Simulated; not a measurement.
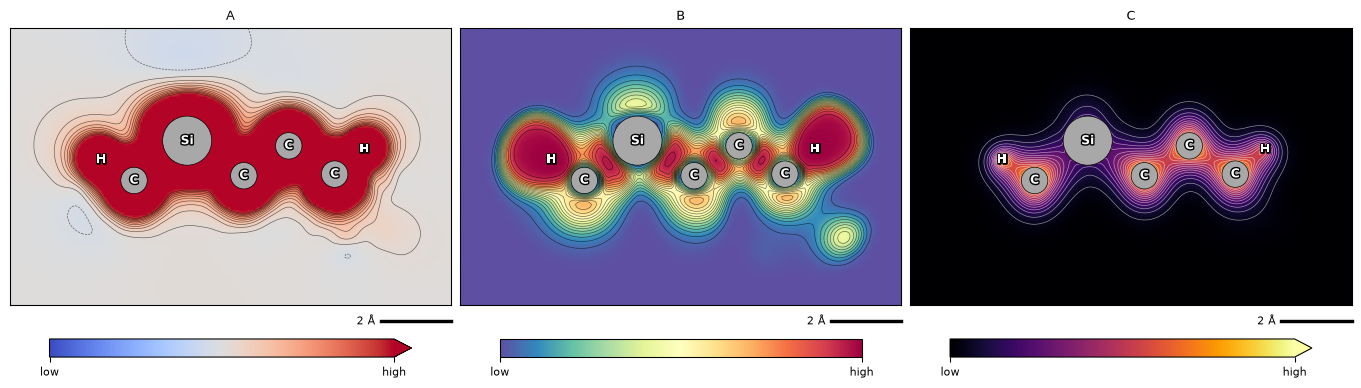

C5H14Si (SiH2Me(nBu)): 3 fields on the plane of atoms C4, Si1 and C8, with unlabelled colour scales. Grey discs cover the atomic cores.

Geometry: PBE-D4/def2-SVP.

These are results of an electronic-structure code, RKS PBE0-D4/def2-TZVP, not measurements.

```xyz
20

Si    0.6446    1.8788    0.6889
H     0.6595    1.9164    2.1987
H     2.0827    1.8680    0.2278
C    -0.2290    3.4183    0.0202
H    -1.2827    3.4563    0.3649
H    -0.2315    3.4218   -1.0890
H     0.2751    4.3445    0.3628
C    -0.2137    0.2887    0.1080
C     0.4269   -1.0095    0.6250
C    -0.2956   -2.2980    0.1983
C    -0.2812   -2.5655   -1.3081
H    -1.2802    0.3416    0.4254
H    -0.2302    0.3065   -1.0045
H     1.4870   -1.0599    0.2867
H     0.4712   -0.9774    1.7358
H     0.1719   -3.1576    0.7265
H    -1.3478   -2.2585    0.5603
H    -0.7820   -3.5235   -1.5548
H    -0.8030   -1.7683   -1.8767
H     0.7579   -2.6227   -1.6964
```

The panels show electron density, electron localisation function and electrostatic potential in some order. Assign them.

Panel A: electrostatic potential (strongly positive close to the atoms and fading to about zero outside). Panel B: electron localisation function. Panel C: electron density. From the grid: C–C (1.54 Å): ρ is about 1.6 e/Å³ halfway; the ELF peaks at about 0.95 between the atoms: a covalent bond. C–Si (1.89 Å): ρ is about 0.93 e/Å³ halfway; the ELF peaks at about 0.95 between the atoms: a covalent bond.

Cost: the PBE0-D4/def2-TZVP single point behind this (20 atoms in its input) took 9 s on 4 threads of Intel Xeon at 2.5 GHz. Command: `dft run in.yaml --threads 4 --pin off --events-out ev --progress --plain --max-ram 4787MiB`. The host was shared with other jobs. The program was a development build.
